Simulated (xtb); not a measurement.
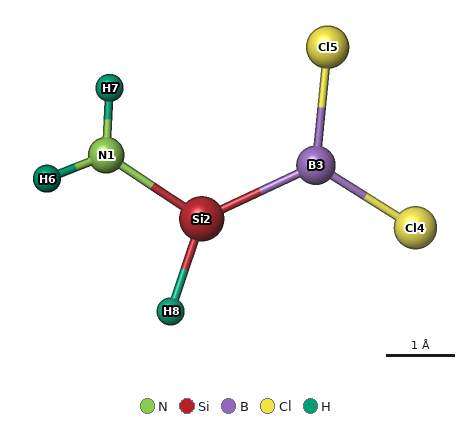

**Figure 1.** The starting structure (ball-and-stick view, seen on its broad side; atoms are numbered from 1 in the order of the input).

**Run report: BSiNH3Cl2, geometry relaxation (part 1 of 3)**

System: BSiNH3Cl2, multiplicity 2, SMILES N[SiH]B(Cl)Cl.
Method: GFN2-xTB (xtb 6.7.1).

The geometry comes from this level: GFN2-xTB.

## Input (start.xyz)
```
8

N     -0.47204     0.59048     1.41036
Si     0.02109    -0.61593     0.29671
B      0.34258    -0.20779    -1.51324
Cl     0.71495    -1.44026    -2.72587
Cl     0.28252     1.47530    -2.07363
H     -0.39589     0.49687     2.40901
H     -0.53824     1.55501     1.13190
H      0.04502    -1.85368     1.06476
```

## File .CHRG
```
0
```

## File .UHF
```
1
```

Command:
```bash
xtb start.xyz --ohess vtight --parallel 1 > run.log
```

## The program's output
```
* xtb version 6.7.1
   ID    Z sym.   atoms
    1    7 N      1
    2   14 Si     2
    3    5 B      3
    4   17 Cl     4, 5
    5    1 H      6-8

           -------------------------------------------------
          |                Calculation Setup                |
           -------------------------------------------------

          program call               : xtb start.xyz --ohess vtight --parallel 1
          coordinate file            : start.xyz
          omp threads                :                     1

           -------------------------------------------------
          |                 G F N 2 - x T B                 |
           -------------------------------------------------

      * Hamiltonian:
        H0-scaling (s, p, d)           1.850000    2.230000    2.230000
        zeta-weighting                 0.500000
      * Dispersion:
        s8                             2.700000
        a1                             0.520000
        a2                             5.000000
        s9                             5.000000
      * Repulsion:
        kExp                           1.500000    1.000000
        rExp                           1.000000
      * Coulomb:
        alpha                          2.000000
        third order                    shell-resolved
        anisotropic                    true
        a3                             3.000000
        a5                             4.000000
        cn-shift                       1.200000
        cn-exp                         4.000000
        max-rad                        5.000000

          ...................................................
          :                      SETUP                      :
          :.................................................:
          :  # basis functions                  41          :
          :  # atomic orbitals                  38          :
          :  # shells                           16          :
          :  # electrons                        29          :
          :  max. iterations                   250          :
          :  Hamiltonian                  GFN2-xTB          :
          :  restarted?                      false          :
          :  GBSA solvation                  false          :
          :  PC potential                    false          :
          :  electronic temp.          300.0000000     K    :
          :  accuracy                    1.0000000          :
          :  -> integral cutoff          0.2500000E+02      :
          :  -> integral neglect         0.1000000E-07      :
          :  -> SCF convergence          0.1000000E-05 Eh   :
          :  -> wf. convergence          0.1000000E-03 e    :
          :  Broyden damping             0.4000000          :
          :  net charge                          0          :
          :  unpaired electrons                  1          :
          ...................................................

 iter      E             dE          RMSdq      gap      omega  full diag
   1    -16.4641058 -0.164641E+02  0.792E+00    2.30       0.0  T
   2    -16.4689880 -0.488219E-02  0.840E+00    2.89       1.0  T
   3    -16.6286178 -0.159630E+00  0.419E+00    2.22       1.0  T
   4    -16.6084751  0.201427E-01  0.202E+00    2.26       1.0  T
   5    -16.6362532 -0.277782E-01  0.516E-01    2.26       1.0  T
   6    -16.6363873 -0.134101E-03  0.290E-01    2.26       1.0  T
   7    -16.6363555  0.318690E-04  0.164E-01    2.25       1.0  T
   8    -16.6364749 -0.119414E-03  0.713E-02    2.25       1.0  T
   9    -16.6364818 -0.695953E-05  0.345E-02    2.25       1.0  T
  10    -16.6364830 -0.117906E-05  0.240E-02    2.25       1.5  T
  11    -16.6364839 -0.881955E-06  0.885E-03    2.25       4.0  T
  12    -16.6364829  0.993958E-06  0.122E-02    2.25       2.9  T
  13    -16.6364841 -0.114902E-05  0.224E-03    2.25      15.8  T
  14    -16.6364841  0.376756E-08  0.215E-03    2.25      16.4  T
  15    -16.6364841 -0.313791E-07  0.822E-04    2.25      43.0  T
  16    -16.6364841 -0.370737E-08  0.351E-04    2.25     100.7  T

   *** convergence criteria satisfied after 16 iterations ***

         #    Occupation            Energy/Eh            Energy/eV
      -------------------------------------------------------------
         1        2.0000           -1.0350497             -28.1651
       ...           ...                  ...                  ...
         9        2.0000           -0.4472359             -12.1699
        10        2.0000           -0.4453151             -12.1176
        11        2.0000           -0.4237212             -11.5300
        12        2.0000           -0.4153146             -11.3013
        13        2.0000           -0.4076103             -11.0916
        14        2.0000           -0.3950507             -10.7499
        15        1.0000           -0.2984751              -8.1219 (HOMO)
        16                         -0.2157595              -5.8711 (LUMO)
        17                         -0.1878061              -5.1105
        18                         -0.1616122              -4.3977
        19                         -0.1064231              -2.8959
        20                         -0.0778718              -2.1190
       ...                                ...                  ...
        38                          0.9211043              25.0645
      -------------------------------------------------------------
                  HL-Gap            0.0827156 Eh            2.2508 eV
             Fermi-level           -0.3019401 Eh           -8.2162 eV

 SCC (total)                   0 d,  0 h,  0 min,  0.006 sec
 SCC setup                      ...        0 min,  0.000 sec (  0.968%)
 Dispersion                     ...        0 min,  0.000 sec (  0.419%)
 classical contributions        ...        0 min,  0.000 sec (  0.167%)
 integral evaluation            ...        0 min,  0.001 sec ( 14.505%)
 iterations                     ...        0 min,  0.003 sec ( 56.945%)
 molecular gradient             ...        0 min,  0.002 sec ( 25.537%)
 printout                       ...        0 min,  0.000 sec (  1.368%)

         :::::::::::::::::::::::::::::::::::::::::::::::::::::
         ::                     SUMMARY                     ::
         :::::::::::::::::::::::::::::::::::::::::::::::::::::
         :: total energy             -16.546240575379 Eh    ::
         :: gradient norm              0.000863997819 Eh/a0 ::
         :: HOMO-LUMO gap              2.250806789050 eV    ::
         ::.................................................::
         :: SCC energy               -16.636478766497 Eh    ::
         :: -> isotropic ES            0.058407443486 Eh    ::
         :: -> anisotropic ES         -0.000722191483 Eh    ::
         :: -> anisotropic XC          0.000371840376 Eh    ::
         :: -> dispersion             -0.006087123749 Eh    ::
         :: repulsion energy           0.090238191119 Eh    ::
         :: add. restraining           0.000000000000 Eh    ::
         :: total charge               0.000000000000 e     ::
         :::::::::::::::::::::::::::::::::::::::::::::::::::::

      -----------------------------------------------------------
     |                   =====================                   |
     |                        A N C O P T                        |
     |                   =====================                   |
     |               Approximate Normal Coordinate               |
     |                Rational Function Optimizer                |
      -----------------------------------------------------------
      -----------------------------------------------------------
     |                   =====================                   |
     |                        A N C O P T                        |
     |                   =====================                   |
     |               Approximate Normal Coordinate               |
     |                Rational Function Optimizer                |
      -----------------------------------------------------------

          ...................................................
          :                      SETUP                      :
          :.................................................:
          :   optimization level         verytight          :
          :   max. optcycles                   200          :
          :   ANC micro-cycles                  20          :
          :   degrees of freedom                18          :
          :.................................................:
          :   RF solver                   davidson          :
          :   write xtbopt.log                true          :
          :   linear?                        false          :
          :   energy convergence         0.1000000E-06 Eh   :
          :   grad. convergence          0.2000000E-03 Eh/α :
          :   maxmium RF displ.          1.0000000          :
          :   Hlow (freq-cutoff)         0.1000000E-01      :
          :   Hmax (freq-cutoff)         5.0000000          :
          :   S6 in model hess.         20.0000000          :
          ...................................................

generating ANC from exact Hessian ...
Using Lindh-Hessian (1995)
 Shifting diagonal of input Hessian by    9.0498291219029657E-003
 Lowest  eigenvalues of input Hessian
    0.000000    0.000000    0.000000    0.000000    0.000000    0.000000
    0.010000    0.010938    0.016581    0.019693    0.030835    0.033662
    0.045788    0.055277    0.074121    0.148873    0.194520    0.316145
 Highest eigenvalues
    0.596871    0.642579    1.001005    1.125728    1.436444    1.656746

........................................................................
.............................. CYCLE    1 ..............................
........................................................................

 iter      E             dE          RMSdq      gap      omega  full diag
   1    -16.6364841 -0.166365E+02  0.262E-04    2.25       0.0  T
   2    -16.6364841  0.330850E-09  0.398E-04    2.25      88.9  T
   3    -16.6364841 -0.749445E-09  0.170E-04    2.25     208.5  T
     SCC iter.                  ...        0 min,  0.001 sec
     gradient                   ...        0 min,  0.002 sec
 * total energy  :   -16.5462406 Eh     change       -0.3686935E-09 Eh
   gradient norm :     0.0008656 Eh/α   predicted     0.0000000E+00 (-100.00%)
   displ. norm   :     0.0116101 α      lambda       -0.2792794E-05
   maximum displ.:     0.0064298 α      in ANC's #9, #2, #3, ...

........................................................................
.............................. CYCLE    2 ..............................
........................................................................

 iter      E             dE          RMSdq      gap      omega  full diag
   1    -16.6364821 -0.166365E+02  0.272E-02    2.25       0.0  T
   2    -16.6364821 -0.332792E-07  0.191E-02    2.25       1.8  T
   3    -16.6364815  0.588070E-06  0.986E-03    2.25       3.6  T
   4    -16.6364821 -0.625079E-06  0.273E-03    2.25      13.0  T
   5    -16.6364821 -0.183000E-08  0.110E-03    2.25      32.2  T
   6    -16.6364822 -0.284749E-08  0.424E-04    2.25      83.3  T
   7    -16.6364822 -0.214509E-09  0.277E-04    2.25     127.5  T
     SCC iter.                  ...        0 min,  0.002 sec
     gradient                   ...        0 min,  0.001 sec
 * total energy  :   -16.5462437 Eh     change       -0.3128519E-05 Eh
   gradient norm :     0.0004344 Eh/α   predicted    -0.1397229E-05 ( -55.34%)
   displ. norm   :     0.0206486 α      lambda       -0.2924304E-05
   maximum displ.:     0.0122924 α      in ANC's #9, #3, #1, ...

........................................................................
.............................. CYCLE    3 ..............................
........................................................................

 iter      E             dE          RMSdq      gap      omega  full diag
   1    -16.6366274 -0.166366E+02  0.406E-02    2.25       0.0  T
   2    -16.6366275 -0.112050E-06  0.283E-02    2.25       1.2  T
   3    -16.6366273  0.249559E-06  0.893E-03    2.25       4.0  T
   4    -16.6366275 -0.244452E-06  0.502E-03    2.25       7.0  T
   5    -16.6366276 -0.832251E-07  0.106E-03    2.25      33.5  T
   6    -16.6366276 -0.129225E-08  0.739E-04    2.25      47.8  T
   7    -16.6366276 -0.661998E-09  0.525E-04    2.25      67.3  T
     SCC iter.                  ...        0 min,  0.002 sec
     gradient                   ...        0 min,  0.001 sec
 * total energy  :   -16.5462462 Eh     change       -0.2448116E-05 Eh
   gradient norm :     0.0003703 Eh/α   predicted    -0.1461990E-05 ( -40.28%)
   displ. norm   :     0.0194163 α      lambda       -0.1425988E-05
   maximum displ.:     0.0144870 α      in ANC's #2, #3, #9, ...

........................................................................
.............................. CYCLE    4 ..............................
........................................................................

 iter      E             dE          RMSdq      gap      omega  full diag
   1    -16.6367362 -0.166367E+02  0.290E-02    2.25       0.0  T
   2    -16.6367362 -0.466997E-07  0.196E-02    2.25       1.8  T
   3    -16.6367360  0.158588E-06  0.614E-03    2.25       5.8  T
   4    -16.6367362 -0.140502E-06  0.384E-03    2.25       9.2  T
   5    -16.6367362 -0.517951E-07  0.740E-04    2.25      47.8  T
   6    -16.6367362 -0.132262E-08  0.448E-04    2.25      78.9  T
     SCC iter.                  ...        0 min,  0.001 sec
     gradient                   ...        0 min,  0.002 sec
 * total energy  :   -16.5462463 Eh     change       -0.1975550E-06 Eh
   gradient norm :     0.0003548 Eh/α   predicted    -0.7114826E-06 ( 260.14%)
   displ. norm   :     0.0075672 α      lambda       -0.1083706E-05
   maximum displ.:     0.0047808 α      in ANC's #4, #1, #2, ...

........................................................................
.............................. CYCLE    5 ..............................
........................................................................
```

The xtb run behind this (8 atoms in its input) took 0.28 s of wall time on one thread of Intel Xeon 6975P-C (Granite Rapids). The host was shared with other jobs, which can slow a run.
